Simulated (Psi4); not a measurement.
Geometry relaxation of SiH3 (part 1 of 4)

SiH3, multiplicity 2, computed with TPSSh/def2-SVP, UKS, dispersion D3(BJ) (Psi4 1.11).

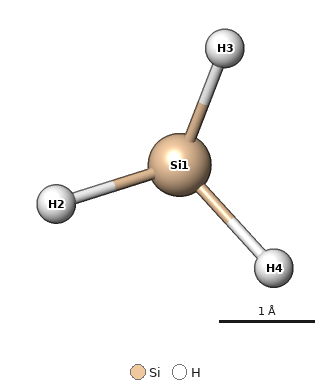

*The structure as given in the input (ball-and-stick view, seen at a tilt; atoms are numbered from 1 in the order of the input).*

### Input (job.py)
```python
import psi4

psi4.set_memory('1600 MB')
psi4.set_num_threads(1)
psi4.core.set_output_file('run.log', False)

with open('h3si.xyz') as f:
    atoms = ''.join(f.readlines()[2:])
geom = psi4.geometry('0 2\n' + atoms + 'symmetry c1')

psi4.set_options({
    'basis': 'def2-SVP',
    'reference': 'uks',
    'geom_maxiter': 50,
})

e, wfn = psi4.optimize('tpssh-d3(bj)', return_wfn=True)
print(f'total energy {e:.8f} hartree = {e * 27.211386:.5f} eV')
print(geom.to_string(dtype='xyz', units='Angstrom'))
for k, v in sorted(psi4.core.scalar_variables().items()):
    print(f'{k:45s} {v:18.10f}')
```

### File h3si.xyz
```
4
H3Si
Si     0.363500    -0.504400     0.991000
H      1.139000     0.468600     1.806300
H      1.228100    -1.680500     0.704000
H     -0.811000    -0.959200     1.782600
```

Machine: 1 thread of Intel Xeon @ 2.90GHz (Ice Lake), 64 GiB of memory available, shared host.

Run as:
```bash
python job.py
```

### Output
```
gradient() will perform analytic gradient computation.

   => Loading Basis Set <=

    Name: DEF2-SVP
    Role: ORBITAL
    Keyword: BASIS

   => TPSSH-D3(BJ): Empirical Dispersion <=

        s6 =       1.000000
        s8 =       2.238200
        a1 =       0.452900
        a2 =       4.655000

         ---------------------------------------------------------
                                   SCF
                              UKS Reference
                        1 Threads,   1525 MiB Core
         ---------------------------------------------------------

  ==> Geometry <==

    Molecular point group: c1
    Full point group: C1

    Geometry (in Angstrom), charge = 0, multiplicity = 2:

       Center              X                  Y                   Z               Mass
    ------------   -----------------  -----------------  -----------------  -----------------
         SI          -0.015136685666     0.021388370918    -0.042910033098    27.976926534650
         H            0.760363314334     0.994388370918     0.772389966902     1.007825032230
         H            0.849463314334    -1.154711629082    -0.329910033098     1.007825032230
         H           -1.189636685666    -0.433411629082     0.748689966902     1.007825032230

  Running in c1 symmetry.

  Rotational constants: A =      4.59490  B =      4.59483  C =      2.86337 [cm^-1]
  Rotational constants: A = 137751.70853  B = 137749.64504  C =  85841.64148 [MHz]
  Nuclear repulsion =   15.597281710094842

  Charge       = 0
  Multiplicity = 2
  Electrons    = 17
  Nalpha       = 9
  Nbeta        = 8

  ==> Algorithm <==

  SCF Algorithm Type is DF.
  DIIS enabled.
  MOM disabled.
  Fractional occupation disabled.
  Guess Type is SAD.
  Energy threshold   = 1.00e-08
  Density threshold  = 1.00e-08
  Integral threshold = 1.00e-12

  ==> Primary Basis <==

  Basis Set: DEF2-SVP
    Blend: DEF2-SVP
    Number of shells: 17
    Number of basis functions: 33
    Number of Cartesian functions: 34
    Spherical Harmonics?: true
    Max angular momentum: 2

  ==> DFT Potential <==

   => LibXC <=

    Version 7.1.2

   => Composite Functional: TPSSH-D3BJ2B <=

    TPSSh-d3bj2b Hyb-GGA Exchange-Correlation Functional

    Deriv               =              1
    GGA                 =           TRUE
    Meta                =           TRUE

    Exchange Hybrid     =           TRUE
    MP2 Hybrid          =          FALSE

   => Exchange Functionals <=

    0.9000   Tao, Perdew, Staroverov & Scuseria

   => Exact (HF) Exchange <=

    0.1000               HF

   => Correlation Functionals <=

    1.0000   Tao, Perdew, Staroverov & Scuseria

   => LibXC Density Thresholds  <==

    XC_HYB_MGGA_XC_TPSSH:  1.00E-15

   => Molecular Quadrature <=

    Radial Scheme          =       TREUTLER
    Pruning Scheme         =           NONE
    Nuclear Scheme         =       TREUTLER

    Blocking Scheme        =         OCTREE
    BS radius alpha        =              1
    Pruning alpha          =              1
    Radial Points          =             75
    Spherical Points       =            302
    Total Points           =          87317
    Total Blocks           =            698
    Max Points             =            255
    Max Functions          =             33
    Weights Tolerance      =       1.00E-15

   => Loading Basis Set <=

    Name: (DEF2-SVP AUX)
    Role: JKFIT
    Keyword: DF_BASIS_SCF

  ==> Integral Setup <==

  DFHelper Memory: AOs need 0.002 GiB; user supplied 0.918 GiB.
  SCF_SUBTYPE=INCORE selected. In-core MEM_DF algorithm will be used.
  Using in-core AOs.

  ==> MemDFJK: Density-Fitted J/K Matrices <==

    J tasked:                   Yes
    K tasked:                   Yes
    wK tasked:                   No
    Memory [MiB]:               940
    Algorithm:                 Core
    Schwarz Cutoff:           1E-12
    Mask sparsity (%):       0.0000
    Fitting Condition:        1E-10

   => Auxiliary Basis Set <=

  Basis Set: (DEF2-SVP AUX)
    Blend: DEF2-UNIVERSAL-JKFIT
    Number of shells: 56
    Number of basis functions: 182
    Number of Cartesian functions: 215
    Spherical Harmonics?: true
    Max angular momentum: 4

  Cached 100.0% of DFT collocation blocks in 0.199 [GiB].

  Minimum eigenvalue in the overlap matrix is 1.9377121201E-02.
  Reciprocal condition number of the overlap matrix is 5.0244090547E-03.
    Using symmetric orthogonalization.

  ==> Pre-Iterations <==

  SCF Guess: Superposition of Atomic Densities via on-the-fly atomic UHF (no occupation information).

   -------------------------
    Irrep   Nso     Nmo
   -------------------------
     A         33      33
   -------------------------
    Total      33      33
   -------------------------

  ==> Iterations <==

                           Total Energy        Delta E     RMS |[F,P]|

   @DF-UKS iter SAD:  -290.81962670216802   -2.90820e+02   0.00000e+00
   @DF-UKS iter   1:  -291.13942982214610   -3.19803e-01   4.73598e-03 ADIIS/DIIS
   @DF-UKS iter   2:  -291.15678619447471   -1.73564e-02   2.37316e-03 ADIIS/DIIS
   @DF-UKS iter   3:  -291.16154302021266   -4.75683e-03   1.84261e-04 ADIIS/DIIS
   @DF-UKS iter   4:  -291.16157415108682   -3.11309e-05   5.11828e-05 DIIS
   @DF-UKS iter   5:  -291.16157659006268   -2.43898e-06   1.16377e-05 DIIS
   @DF-UKS iter   6:  -291.16157674842492   -1.58362e-07   1.46688e-06 DIIS
   @DF-UKS iter   7:  -291.16157675278788   -4.36296e-09   2.90673e-07 DIIS
   @DF-UKS iter   8:  -291.16157675300718   -2.19302e-10   5.01643e-08 DIIS
   @DF-UKS iter   9:  -291.16157675301247   -5.28644e-12   5.62666e-09 DIIS
  Energy and wave function converged.

  ==> Post-Iterations <==

   Electrons on quadrature grid:
      Nalpha   =    9.0000008926 ; deviation = 8.926e-07
      Nbeta    =    7.9999999610 ; deviation = -3.904e-08
      Ntotal   =   17.0000008536 ; deviation = 8.536e-07

   @Spin Contamination Metric:   1.970564707E-03
   @S^2 Expected:                7.500000000E-01
   @S^2 Observed:                7.519705647E-01
   @S   Expected:                5.000000000E-01
   @S   Observed:                5.000000000E-01

    Orbital Energies [Eh]
    ---------------------

    Alpha Occupied:

       1A    -65.985002     2A     -5.229816     3A     -3.584788
       4A     -3.579128     5A     -3.579128     6A     -0.525034
       7A     -0.346119     8A     -0.346103     9A     -0.223727

    Alpha Virtual:

      10A      0.032999    11A      0.033015    12A      0.070626
      13A      0.171398    14A      0.309488    15A      0.309500
      16A      0.361071    17A      0.401274    18A      0.401276
      19A      0.510657    20A      0.510669    21A      0.515468
      22A      0.633993    23A      0.910750    24A      0.910785
      25A      1.389297    26A      1.487441    27A      1.487452
      28A      1.659709    29A      1.739688    30A      1.739694
      31A      1.984752    32A      2.201296    33A      2.201364

    Beta Occupied:

       1A    -65.981764     2A     -5.225814     3A     -3.576557
       4A     -3.576556     5A     -3.575029     6A     -0.503653
       7A     -0.338735     8A     -0.338719

    Beta Virtual:

       9A     -0.121091    10A      0.056872    11A      0.056889
      12A      0.086762    13A      0.185203    14A      0.313929
      15A      0.313941    16A      0.406141    17A      0.437473
      18A      0.437477    19A      0.535402    20A      0.535415
      21A      0.544221    22A      0.666332    23A      0.940721
      24A      0.940754    25A      1.406955    26A      1.509939
      27A      1.509950    28A      1.680686    29A      1.760295
      30A      1.760301    31A      2.003876    32A      2.228454
      33A      2.228519

    Final Occupation by Irrep:
              A
    DOCC [     8 ]
    SOCC [     1 ]
    NA   [     9 ]
    NB   [     8 ]

  @DF-UKS Final Energy:  -291.16157675301247

   => Energetics <=

    Nuclear Repulsion Energy =             15.5972817100948422
    One-Electron Energy =                -433.4609732438102014
    Two-Electron Energy =                 146.5677776213101708
    DFT Exchange-Correlation Energy =     -19.8640760505706524
    Empirical Dispersion Energy =          -0.0015867900366441
    VV10 Nonlocal Energy =                  0.0000000000000000
    Total Energy =                       -291.1615767530125254

  UHF NO Occupations:
  HONO-2 :    7  A 1.9998614
  HONO-1 :    8  A 1.9992922
  HONO-0 :    9  A 1.0000000
  LUNO+0 :   10  A 0.0007078
  LUNO+1 :   11  A 0.0001386
  LUNO+2 :   12  A 0.0001385
  LUNO+3 :   13  A 0.0000003

Computation Completed

Properties will be evaluated at   0.000000,   0.000000,   0.000000 [a0]

Properties computed using the SCF density matrix

 Multipole Moments:

 ------------------------------------------------------------------------------------
     Multipole            Electronic (a.u.)      Nuclear  (a.u.)        Total (a.u.)
 ------------------------------------------------------------------------------------

 L = 1.  Multiply by 2.5417464519 to convert [e a0] to [Debye]
 Dipole X            :         -0.4162676            0.3935852           -0.0226823
 Dipole Y            :          0.5882231           -0.5561420            0.0320810
 Dipole Z            :         -1.1799704            1.1157499           -0.0642205
 Magnitude           :                                                    0.0752858

 ------------------------------------------------------------------------------------

	total time  =          8 seconds =       0.13 minutes

         ------------------------------------------------------------
                                   SCF GRAD
         ------------------------------------------------------------

  ==> Geometry <==

    Molecular point group: c1
    Full point group: C1

    Geometry (in Angstrom), charge = 0, multiplicity = 2:

       Center              X                  Y                   Z               Mass
    ------------   -----------------  -----------------  -----------------  -----------------
         SI          -0.015136685666     0.021388370918    -0.042910033098    27.976926534650
         H            0.760363314334     0.994388370918     0.772389966902     1.007825032230
         H            0.849463314334    -1.154711629082    -0.329910033098     1.007825032230
         H           -1.189636685666    -0.433411629082     0.748689966902     1.007825032230

  Nuclear repulsion =   15.597281710094842

  ==> Basis Set <==

  Basis Set: DEF2-SVP
    Blend: DEF2-SVP
    Number of shells: 17
    Number of basis functions: 33
    Number of Cartesian functions: 34
    Spherical Harmonics?: true
    Max angular momentum: 2

  ==> DFJKGrad: Density-Fitted SCF Gradients <==

    Gradient:                    1
    J tasked:                  Yes
    K tasked:                  Yes
    wK tasked:                  No
    Integrals threads:           1
    Memory [MiB]:             1144
    Schwarz Cutoff:          1E-12
    Fitting Condition:       1E-10

   => Auxiliary Basis Set <=

  Basis Set: (DEF2-SVP AUX)
    Blend: DEF2-UNIVERSAL-JKFIT
    Number of shells: 56
    Number of basis functions: 182
    Number of Cartesian functions: 215
    Spherical Harmonics?: true
    Max angular momentum: 4

   => Molecular Quadrature <=

    Radial Scheme          =       TREUTLER
    Pruning Scheme         =           NONE
    Nuclear Scheme         =       TREUTLER

    Blocking Scheme        =         OCTREE
    BS radius alpha        =              1
    Pruning alpha          =              1
    Radial Points          =             75
    Spherical Points       =            302
    Total Points           =          87317
    Total Blocks           =            698
    Max Points             =            255
    Max Functions          =             33
    Weights Tolerance      =       1.00E-15

  -Total Gradient:
     Atom            X                  Y                   Z
    ------   -----------------  -----------------  -----------------
       1       -0.001710865340     0.002429602905    -0.004811562293
       2       -0.000608016849    -0.003060719079     0.000891744833
       3       -0.000761549978     0.000986894850     0.002978694201
       4        0.003079705971    -0.000360752549     0.000942176151

	total time  =          1 seconds =       0.02 minutes

    			-----------------------------------------

    			 OPTKING 3.0: for geometry optimizations

    			        with contributions from

    			-----------------------------------------

	                            ===> Fragment 1 <==

	 Z (Atomic Numbers)          Masses                          Geom
	      14.000000            27.976927         -0.02860419  0.04041816 -0.08108821
	       1.000000             1.007825          1.43687842  1.87912168  1.45960550
	       1.000000             1.007825          1.60525302 -2.18208873 -0.62343961
	       1.000000             1.007825         -2.24808752 -0.81902928  1.41481899

	 - Coordinate -           - BOHR/RAD -       - ANG/DEG -
	 R(1,2)           =         2.811086           1.487563
	 R(1,3)           =         2.811258           1.487654
	 R(1,4)           =         2.811138           1.487590
	 B(2,1,3)         =         1.896376         108.654345
	 B(2,1,4)         =         1.896445         108.658304
	 B(3,1,4)         =         1.896338         108.652149
	 O(2,1,3,4)       =        -0.990184         -56.733336
	 O(3,1,2,4)       =         0.990239          56.736504
	 O(4,1,2,3)       =        -0.990203         -56.734466

	        --- Internal Coordinate Step in ANG or DEG, aJ/ANG or AJ/DEG ---
	-------------------------------------------------------------------------------
	           Coordinate      Previous         Force          Change          New
	           ----------      --------        ------          ------        ------
	               R(1,2)       1.48756        0.01507        0.00554       1.49311
	               R(1,3)       1.48765        0.01482        0.00545       1.49310
	               R(1,4)       1.48759        0.01500        0.00552       1.49311
	             B(2,1,3)     108.65434        0.00008        0.99651     109.65085
	             B(2,1,4)     108.65830        0.00008        0.99391     109.65221
	             B(3,1,4)     108.65215        0.00008        0.99801     109.65016
	           O(2,1,3,4)     -56.73334        0.00020        2.44993     -54.28341
	           O(3,1,2,4)      56.73650       -0.00020       -2.45207      54.28443
	           O(4,1,2,3)     -56.73447        0.00020        2.45071     -54.28375
	-------------------------------------------------------------------------------

	                                 ==> Convergence Check <==

	Measures of convergence in internal coordinates in au.

	Criteria marked as inactive (o), active & met (*), and active & unmet ( ).

	----------------------------------------------------------------------------------------------~
	   Step    Total Energy     Delta E     Max Force     RMS Force      Max Disp      RMS Disp   ~
	----------------------------------------------------------------------------------------------~
	  Convergence Criteria     1.00e-06 *    3.00e-04 *             o    1.20e-03 *             o~
	----------------------------------------------------------------------------------------------~
	     1    -291.16157675   -2.91e+02      2.60e-03      1.93e-03 o    4.28e-02      2.73e-02 o  ~
	----------------------------------------------------------------------------------------------

Next Geometry in Ang
	Fragment 1 (Ang)

	   Si  -0.0101055109   0.0142613546  -0.0286896418
	    H   0.7648493917   1.0085945003   0.7713788037
	    H   0.8548220765  -1.1618241533  -0.3418694284
	    H  -1.2045126999  -0.4333782179   0.7474401342

    Structure for next step:
    Molecular point group: c1
    Full point group: C1

    Geometry (in Angstrom), charge = 0, multiplicity = 2:

    SI          -0.014482430417     0.020461571899    -0.041060809790
    H            0.760472472195     1.014794717601     0.759007635721
    H            0.850445156938    -1.155623935997    -0.354240596419
    H           -1.208889619454    -0.427178000602     0.735068966172

gradient() will perform analytic gradient computation.

  ==> Geometry <==

    Molecular point group: c1
    Full point group: C1

    Geometry (in Angstrom), charge = 0, multiplicity = 2:

       Center              X                  Y                   Z               Mass
    ------------   -----------------  -----------------  -----------------  -----------------
         SI          -0.014482430417     0.020461571899    -0.041060809790    27.976926534650
         H            0.760472472195     1.014794717601     0.759007635721     1.007825032230
         H            0.850445156938    -1.155623935997    -0.354240596419     1.007825032230
         H           -1.208889619454    -0.427178000602     0.735068966172     1.007825032230

  Running in c1 symmetry.
```

Timing: the Psi4 run behind this (4 atoms in its input) needed 29 s on one thread of Intel Xeon Platinum 8375C (Ice Lake). The machine was shared with other jobs.
